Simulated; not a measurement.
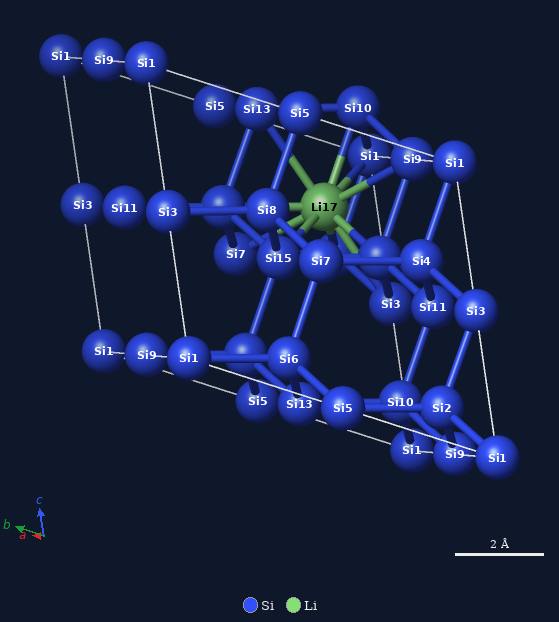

*The starting structure (ball-and-stick view of the cell of the calculation, seen at an oblique angle; bonded neighbours outside the cell are drawn too; atoms are numbered from 1 in the order of the input).*

# Run report: LiSi16 (charge +1), molecular dynamics (part 1 of 4)

The run: molecular dynamics of LiSi16 (defect cell, 17 atoms in the cell, total charge +1). Method and program: DFT PBEsol, scalar-relativistic, plane waves, PAW, no spin polarisation.

It belongs to a series of runs on one base structure; here: dynamics from the start. Figures and captions count atoms from 1; the log counts them from 0 in places.

**Input**
```yaml
crystal:
  lattice:
    - [0.0, 5.43, 5.43]
    - [5.43, 0.0, 5.43]
    - [5.43, 5.43, 0.0]
  atoms:
    - { symbol: Si, position: [0.00201115, -0.00194937, 0.00187749] }
    - { symbol: Si, position: [0.12420373, 0.12749509, 0.1241144] }
    - { symbol: Si, position: [0.00201221, -0.00199045, 0.49798989] }
    - { symbol: Si, position: [0.13203717, 0.12265962, 0.62262958] }
    - { symbol: Si, position: [-1.55e-05, 0.5000015, 2.257e-05] }
    - { symbol: Si, position: [0.12421616, 0.62417449, 0.12412651] }
    - { symbol: Si, position: [0.00201144, 0.50195184, 0.49800348] }
    - { symbol: Si, position: [0.12417933, 0.62413807, 0.62752012] }
    - { symbol: Si, position: [0.49807734, -0.00194002, 0.00187639] }
    - { symbol: Si, position: [0.62278554, 0.12276084, 0.13167801] }
    - { symbol: Si, position: [0.50013904, -1.427e-05, 0.49979823] }
    - { symbol: Si, position: [0.62270199, 0.12267822, 0.62264789] }
    - { symbol: Si, position: [0.49809121, 0.50194945, 0.00187533] }
    - { symbol: Si, position: [0.62747463, 0.62418291, 0.12413479] }
    - { symbol: Si, position: [0.49804976, 0.50195087, 0.49801274] }
    - { symbol: Si, position: [0.62272966, 0.63187548, 0.62267487] }
    - { symbol: Li, position: [0.75039464, 0.24995425, 0.74943642] }
total_charge: 1
basis:
  ecutwfc: 420.0
kpoints:
  mp_grid: { grid: [2, 2, 2] }
hamiltonian:
  xc: pbesol
scf:
  occupations: { method: fermi_dirac, width: 0.02 }
  lower_state_search: "off"
md:
  timestep: 1.5
  n_steps: 150
  ensemble: nvt_nose_hoover
  temperature: 1500.0
  initial_velocities: maxwell_boltzmann
  seed: 931379
  nose_hoover: { tau: 50.0, chain_length: 1 }
```

Run on 1 thread of Intel Xeon @ 2.50GHz (Skylake/Cascade Lake), 16 GiB of memory available, shared host.

Command:
```bash
dft run input.yaml --threads 1 --pin off --max-ram 3072MiB --backend cpu --events-out ev --progress --plain --runs-dir out
```

**Log**
```
Warning: md: disabling space-group detection — thermal motion breaks the input geometry's symmetry, so no spatial operation reduces the k-mesh or symmetrises the density; time reversal is kept, so that k and −k are solved as one point where they differ and the mesh holds both, and exact exchange and, on two spinor components, a DFT+U term hold to it where the run has them: on two components no moment then forms, and a state that bears one, which a typed moment (crystal.atoms[].spin; refused beside efield: under a hybrid functional) reaches, can lie lower, under hf by electronvolts; crystal.symmetry.detect: false (a key that needs symmetry detection or time reversal refuses this as the deck is read) with time_reversal: false beside it drops time reversal too
Engine: dft, x86_64-unknown-linux-gnu
Pseudopotentials: kind: paw
Pseudopotential: Si, paw, valence charge 4, recommended cutoff 420 eV (normal), Si.paw
Pseudopotential: Li, paw, valence charge 3, recommended cutoff 420 eV (normal), Li.paw
Functional definition: PBEsol
  exchange = pbesol_x
  correlation = pbesol_c
Crystal: 17 atoms, lattice volume = 320.206 Å³
Basis set: ecut = 420 eV, 6231 PW (Γ), exchange–correlation on 108×108×108 points (8 copies of the dense FFT grid, shifted against one another)
Bands: 50, of which v1, the nominal top of the filled ones, is band 33 counted from 1 (32 counted from 0)
Symmetry: 1 space group operations
k-points: 8
Non-local potential: Si, projectors of the file, l = 0: 2, l = 1: 2, l = 2: 2
Non-local potential: Li, projectors of the file, l = 0: 3, l = 1: 2, l = 2: 1
PAW form: soft (Blöchl's): semilocal exchange-correlation on the pseudo side does not see the compensation charge
PAW frozen core: Si, regenerated for the run's functional, and the local potential with it (the file was generated under x = pbe(κ = 0.804, μ = 0.2195149727645171), c = pbe(β = 0.06672455060314922))
PAW one-centre angular grid: Si, 110 points (default); XC on 64 Gauss nodes
PAW one-centre angular grid: Li, 110 points (default); XC on 64 Gauss nodes
Initial density: superposition of atomic densities (neutral atoms scaled as one to the charged cell's electrons: chi_scale 0, normalization atom), corrected by the library's trained network
Initial wavefunctions: pseudopotential atomic-orbital guess
Functional: x = pbesol(κ = 0.804, μ = 0.12345679012345678), c = pbesol(β = 0.046)
SCF iter   1: F=—  HF=-10152.173008 eV  |F-HF|=—  |Δ(HF+E_count)|=         —  Δρ=3.34e-3  dr2=9.58e-2  ethr=1.77e-3  ⟨swp⟩=10.1  Hψ=2327  notcnv=0  defer=8
preconditioner: auto → Resta (q_TF=auto, 2.097 Å⁻¹)  ε∞=5.4  [insulator: Δε(μ)=0.550 eV  Ē_g=7.934 eV  σ=0.020 eV  W_gap=1.00  n_scr=58 (ndim 8)  ℏωp=16.6 eV  f_vac=0.000  D(μ)=0.00/eV (n_scr^D=0)  ε∞_Penn≈5.4]
SCF iter   2: F=—  HF=-10152.152783 eV  |F-HF|=—  |Δ(HF+E_count)|=   2.02e-2  Δρ=1.85e-3  dr2=2.20e-2  ethr=1.45e-4  ⟨swp⟩=2.5  Hψ=525  notcnv=0  defer=59
SCF iter   3: F=—  HF=-10152.146679 eV  |F-HF|=—  |Δ(HF+E_count)|=   6.10e-3  Δρ=3.84e-4  dr2=7.66e-4  ethr=3.33e-5  ⟨swp⟩=2.4  Hψ=604  notcnv=0  defer=70
SCF iter   4: F=—  HF=-10152.146705 eV  |F-HF|=—  |Δ(HF+E_count)|=   2.60e-5  Δρ=9.05e-5  dr2=3.83e-5  ethr=1.16e-6  ⟨swp⟩=2.9  Hψ=593  notcnv=0  defer=70
SCF iter   5: F=—  HF=-10152.146766 eV  |F-HF|=—  |Δ(HF+E_count)|=   6.10e-5  Δρ=2.09e-5  dr2=1.44e-6  ethr=5.80e-8  ⟨swp⟩=2.2  Hψ=589  notcnv=0  defer=70
SCF iter   6: F=—  HF=-10152.146739 eV  |F-HF|=—  |Δ(HF+E_count)|=   2.73e-5  Δρ=3.10e-6  dr2=5.00e-8  ethr=2.18e-9  ⟨swp⟩=2.0  Hψ=579  notcnv=0  defer=70
SCF iter   7: F=-10152.146739 eV  HF=-10152.146739 eV  |F-HF|=2.80e-10  |Δ(HF+E_count)|=   2.13e-8  Δρ=5.86e-7  dr2=2.25e-9  ethr=2.58e-11  ⟨swp⟩=4.0  Hψ=1216  notcnv=0
SCF 1 converged in 7 iterations: F = -10152.146739 eV  dr2 = 2.25e-9
  greatest PAW one-centre occupation: 1.000 electrons in one spin orbital (limit 2), on the Li atom at site 16 (counted from 0), in its partial waves of l = 0
md step     0: t =     0.00 fs  T =  1500.0 K  F+E_penalty+E_count = -10152.14673923 eV  E_kin = 3.102240 eV  conserved = -10149.04449925 eV  (7 SCF iters)
Initial density: handed on by an earlier stage of this run
Initial wavefunctions: those handed on with the density
iter 1 solved again at ethr=2.33e-5 eV; its pass at ethr=3.10e-3 eV (dr2=1.54e-2 eV) is discarded
SCF iter   1: F=—  HF=-10152.112730 eV  |F-HF|=—  |Δ(HF+E_count)|=         —  Δρ=1.82e-3  dr2=1.68e-2  ethr=2.33e-5  ⟨swp⟩=7.2  Hψ=1983  notcnv=0  defer=14
preconditioner: auto → Resta (q_TF=auto, 2.097 Å⁻¹)  ε∞=5.4  [insulator: Δε(μ)=0.420 eV  Ē_g=7.923 eV  σ=0.020 eV  W_gap=1.00  n_scr=58 (ndim 8)  ℏωp=16.6 eV  f_vac=0.000  D(μ)=0.00/eV (n_scr^D=0)  ε∞_Penn≈5.4]
SCF iter   2: F=—  HF=-10152.108878 eV  |F-HF|=—  |Δ(HF+E_count)|=   3.85e-3  Δρ=9.43e-4  dr2=3.92e-3  ethr=2.33e-5  ⟨swp⟩=2.9  Hψ=497  notcnv=0  defer=10
SCF iter   3: F=—  HF=-10152.107899 eV  |F-HF|=—  |Δ(HF+E_count)|=   9.79e-4  Δρ=1.28e-4  dr2=7.32e-5  ethr=5.94e-6  ⟨swp⟩=3.4  Hψ=721  notcnv=0  defer=7
SCF iter   4: F=—  HF=-10152.107908 eV  |F-HF|=—  |Δ(HF+E_count)|=   9.10e-6  Δρ=3.23e-5  dr2=6.32e-6  ethr=1.11e-7  ⟨swp⟩=2.2  Hψ=623  notcnv=0  defer=7
SCF iter   5: F=—  HF=-10152.107877 eV  |F-HF|=—  |Δ(HF+E_count)|=   3.03e-5  Δρ=7.22e-6  dr2=3.02e-7  ethr=9.58e-9  ⟨swp⟩=2.0  Hψ=579  notcnv=0  defer=7
SCF iter   6: F=—  HF=-10152.107877 eV  |F-HF|=—  |Δ(HF+E_count)|=   4.09e-8  Δρ=2.09e-6  dr2=3.46e-8  ethr=4.58e-10  ⟨swp⟩=2.2  Hψ=563  notcnv=0  defer=7
SCF iter   7: F=-10152.107877 eV  HF=-10152.107877 eV  |F-HF|=5.09e-11  |Δ(HF+E_count)|=   2.61e-9  Δρ=3.94e-7  dr2=9.70e-10  ethr=2.58e-11  ⟨swp⟩=4.2  Hψ=1217  notcnv=0
SCF 2 converged in 7 iterations: F = -10152.107877 eV  dr2 = 9.70e-10
md step     1: t =     1.50 fs  T =  1481.3 K  F+E_penalty+E_count = -10152.10787740 eV  E_kin = 3.063473 eV  conserved = -10149.04441328 eV  (7 SCF iters)
[... from here on the SCF iterations and repeated set-up lines of each step are left out, up to the last step ...]
SCF 3 converged in 7 iterations: F = -10151.992780 eV  dr2 = 7.38e-10
md step     2: t =     3.00 fs  T =  1425.8 K  F+E_penalty+E_count = -10151.99277990 eV  E_kin = 2.948879 eV  conserved = -10149.04400098 eV  (7 SCF iters)
md step     3: t =     4.50 fs  T =  1337.3 K  F+E_penalty+E_count = -10151.80851277 eV  E_kin = 2.765728 eV  conserved = -10149.04323795 eV  (7 SCF iters)
md step     4: t =     6.00 fs  T =  1221.9 K  F+E_penalty+E_count = -10151.56776437 eV  E_kin = 2.527052 eV  conserved = -10149.04201540 eV  (7 SCF iters)
md step     5: t =     7.50 fs  T =  1089.0 K  F+E_penalty+E_count = -10151.28971870 eV  E_kin = 2.252196 eV  conserved = -10149.04039040 eV  (5 SCF iters)
md step     6: t =     9.00 fs  T =   949.6 K  F+E_penalty+E_count = -10150.99769564 eV  E_kin = 1.963851 eV  conserved = -10149.03912512 eV  (5 SCF iters)
md step     7: t =    10.50 fs  T =   813.6 K  F+E_penalty+E_count = -10150.71211243 eV  E_kin = 1.682592 eV  conserved = -10149.03808271 eV  (5 SCF iters)
md step     8: t =    12.00 fs  T =   689.8 K  F+E_penalty+E_count = -10150.45093256 eV  E_kin = 1.426597 eV  conserved = -10149.03696851 eV  (6 SCF iters)
md step     9: t =    13.50 fs  T =   586.6 K  F+E_penalty+E_count = -10150.23187862 eV  E_kin = 1.213185 eV  conserved = -10149.03605719 eV  (5 SCF iters)
md step    10: t =    15.00 fs  T =   510.7 K  F+E_penalty+E_count = -10150.06914470 eV  E_kin = 1.056216 eV  conserved = -10149.03560052 eV  (6 SCF iters)
md step    11: t =    16.50 fs  T =   465.6 K  F+E_penalty+E_count = -10149.96994092 eV  E_kin = 0.962894 eV  conserved = -10149.03564069 eV  (4 SCF iters)
md step    12: t =    18.00 fs  T =   451.1 K  F+E_penalty+E_count = -10149.93375396 eV  E_kin = 0.932993 eV  conserved = -10149.03609539 eV  (4 SCF iters)
md step    13: t =    19.50 fs  T =   464.2 K  F+E_penalty+E_count = -10149.95350172 eV  E_kin = 0.959951 eV  conserved = -10149.03681099 eV  (3 SCF iters)
md step    14: t =    21.00 fs  T =   499.5 K  F+E_penalty+E_count = -10150.01777536 eV  E_kin = 1.033000 eV  conserved = -10149.03762220 eV  (3 SCF iters)
md step    15: t =    22.50 fs  T =   551.0 K  F+E_penalty+E_count = -10150.11330546 eV  E_kin = 1.139507 eV  conserved = -10149.03839883 eV  (3 SCF iters)
md step    16: t =    24.00 fs  T =   612.6 K  F+E_penalty+E_count = -10150.22697515 eV  E_kin = 1.266901 eV  conserved = -10149.03906323 eV  (3 SCF iters)
md step    17: t =    25.50 fs  T =   678.8 K  F+E_penalty+E_count = -10150.34709658 eV  E_kin = 1.403894 eV  conserved = -10149.03957903 eV  (4 SCF iters)
md step    18: t =    27.00 fs  T =   745.2 K  F+E_penalty+E_count = -10150.46411908 eV  E_kin = 1.541239 eV  conserved = -10149.03987797 eV  (4 SCF iters)
md step    19: t =    28.50 fs  T =   808.9 K  F+E_penalty+E_count = -10150.57173707 eV  E_kin = 1.672871 eV  conserved = -10149.03982294 eV  (5 SCF iters)
md step    20: t =    30.00 fs  T =   868.5 K  F+E_penalty+E_count = -10150.66780081 eV  E_kin = 1.796236 eV  conserved = -10149.03981680 eV  (7 SCF iters)
md step    21: t =    31.50 fs  T =   923.0 K  F+E_penalty+E_count = -10150.75036974 eV  E_kin = 1.908987 eV  conserved = -10149.04019224 eV  (6 SCF iters)
md step    22: t =    33.00 fs  T =   969.9 K  F+E_penalty+E_count = -10150.81400150 eV  E_kin = 2.005890 eV  conserved = -10149.04056163 eV  (5 SCF iters)
md step    23: t =    34.50 fs  T =  1006.3 K  F+E_penalty+E_count = -10150.85298534 eV  E_kin = 2.081198 eV  conserved = -10149.04066088 eV  (6 SCF iters)
md step    24: t =    36.00 fs  T =  1030.7 K  F+E_penalty+E_count = -10150.86457974 eV  E_kin = 2.131635 eV  conserved = -10149.04061192 eV  (4 SCF iters)
md step    25: t =    37.50 fs  T =  1042.6 K  F+E_penalty+E_count = -10150.84838217 eV  E_kin = 2.156304 eV  conserved = -10149.04044223 eV  (4 SCF iters)
md step    26: t =    39.00 fs  T =  1042.6 K  F+E_penalty+E_count = -10150.80597819 eV  E_kin = 2.156312 eV  conserved = -10149.04014746 eV  (4 SCF iters)
md step    27: t =    40.50 fs  T =  1032.2 K  F+E_penalty+E_count = -10150.74099117 eV  E_kin = 2.134828 eV  conserved = -10149.03973216 eV  (3 SCF iters)
md step    28: t =    42.00 fs  T =  1014.0 K  F+E_penalty+E_count = -10150.65899500 eV  E_kin = 2.097023 eV  conserved = -10149.03922342 eV  (3 SCF iters)
md step    29: t =    43.50 fs  T =   991.1 K  F+E_penalty+E_count = -10150.56707414 eV  E_kin = 2.049663 eV  conserved = -10149.03867662 eV  (3 SCF iters)
md step    30: t =    45.00 fs  T =   967.2 K  F+E_penalty+E_count = -10150.47296234 eV  E_kin = 2.000282 eV  conserved = -10149.03816968 eV  (7 SCF iters)
md step    31: t =    46.50 fs  T =   945.8 K  F+E_penalty+E_count = -10150.38385571 eV  E_kin = 1.956027 eV  conserved = -10149.03778252 eV  (3 SCF iters)
md step    32: t =    48.00 fs  T =   929.5 K  F+E_penalty+E_count = -10150.30517221 eV  E_kin = 1.922434 eV  conserved = -10149.03757103 eV  (3 SCF iters)
md step    33: t =    49.50 fs  T =   919.9 K  F+E_penalty+E_count = -10150.23961598 eV  E_kin = 1.902460 eV  conserved = -10149.03755419 eV  (3 SCF iters)
md step    34: t =    51.00 fs  T =   916.8 K  F+E_penalty+E_count = -10150.18683037 eV  E_kin = 1.896096 eV  conserved = -10149.03770489 eV  (3 SCF iters)
md step    35: t =    52.50 fs  T =   919.0 K  F+E_penalty+E_count = -10150.14373268 eV  E_kin = 1.900624 eV  conserved = -10149.03795634 eV  (3 SCF iters)
md step    36: t =    54.00 fs  T =   924.2 K  F+E_penalty+E_count = -10150.10542419 eV  E_kin = 1.911443 eV  conserved = -10149.03822774 eV  (3 SCF iters)
md step    37: t =    55.50 fs  T =   929.9 K  F+E_penalty+E_count = -10150.06639109 eV  E_kin = 1.923210 eV  conserved = -10149.03844370 eV  (3 SCF iters)
md step    38: t =    57.00 fs  T =   933.7 K  F+E_penalty+E_count = -10150.02165268 eV  E_kin = 1.930956 eV  conserved = -10149.03855363 eV  (3 SCF iters)
md step    39: t =    58.50 fs  T =   933.6 K  F+E_penalty+E_count = -10149.96757909 eV  E_kin = 1.930909 eV  conserved = -10149.03854093 eV  (3 SCF iters)
md step    40: t =    60.00 fs  T =   928.8 K  F+E_penalty+E_count = -10149.90224938 eV  E_kin = 1.920883 eV  conserved = -10149.03841907 eV  (6 SCF iters)
md step    41: t =    61.50 fs  T =   918.8 K  F+E_penalty+E_count = -10149.82537614 eV  E_kin = 1.900267 eV  conserved = -10149.03821765 eV  (3 SCF iters)
md step    42: t =    63.00 fs  T =   904.0 K  F+E_penalty+E_count = -10149.73792836 eV  E_kin = 1.869682 eV  conserved = -10149.03797486 eV  (3 SCF iters)
md step    43: t =    64.50 fs  T =   885.1 K  F+E_penalty+E_count = -10149.64162401 eV  E_kin = 1.830524 eV  conserved = -10149.03772525 eV  (3 SCF iters)
md step    44: t =    66.00 fs  T =   862.8 K  F+E_penalty+E_count = -10149.53845081 eV  E_kin = 1.784507 eV  conserved = -10149.03749076 eV  (3 SCF iters)
md step    45: t =    67.50 fs  T =   838.1 K  F+E_penalty+E_count = -10149.43032589 eV  E_kin = 1.733328 eV  conserved = -10149.03728177 eV  (3 SCF iters)
md step    46: t =    69.00 fs  T =   811.6 K  F+E_penalty+E_count = -10149.31894414 eV  E_kin = 1.678517 eV  conserved = -10149.03709369 eV  (3 SCF iters)
md step    47: t =    70.50 fs  T =   784.0 K  F+E_penalty+E_count = -10149.20580730 eV  E_kin = 1.621459 eV  conserved = -10149.03691292 eV  (3 SCF iters)
md step    48: t =    72.00 fs  T =   756.0 K  F+E_penalty+E_count = -10149.09238825 eV  E_kin = 1.563548 eV  conserved = -10149.03672255 eV  (3 SCF iters)
md step    49: t =    73.50 fs  T =   728.4 K  F+E_penalty+E_count = -10148.98038108 eV  E_kin = 1.506451 eV  conserved = -10149.03650386 eV  (4 SCF iters)
md step    50: t =    75.00 fs  T =   702.3 K  F+E_penalty+E_count = -10148.87199811 eV  E_kin = 1.452414 eV  conserved = -10149.03623876 eV  (6 SCF iters)
md step    51: t =    76.50 fs  T =   679.1 K  F+E_penalty+E_count = -10148.77024881 eV  E_kin = 1.404571 eV  conserved = -10149.03591719 eV  (3 SCF iters)
md step    52: t =    78.00 fs  T =   661.0 K  F+E_penalty+E_count = -10148.67907730 eV  E_kin = 1.367119 eV  conserved = -10149.03554644 eV  (3 SCF iters)
md step    53: t =    79.50 fs  T =   650.5 K  F+E_penalty+E_count = -10148.60323506 eV  E_kin = 1.345236 eV  conserved = -10149.03515697 eV  (4 SCF iters)
md step    54: t =    81.00 fs  T =   650.2 K  F+E_penalty+E_count = -10148.54786156 eV  E_kin = 1.344722 eV  conserved = -10149.03479271 eV  (3 SCF iters)
```

Timing: the PBEsol dynamics run behind this (17 atoms in its input) took 12 min of wall time on one thread of Intel Xeon Platinum 8259CL (Skylake/Cascade Lake). The machine was shared, so the time is rough. The program was a development build.
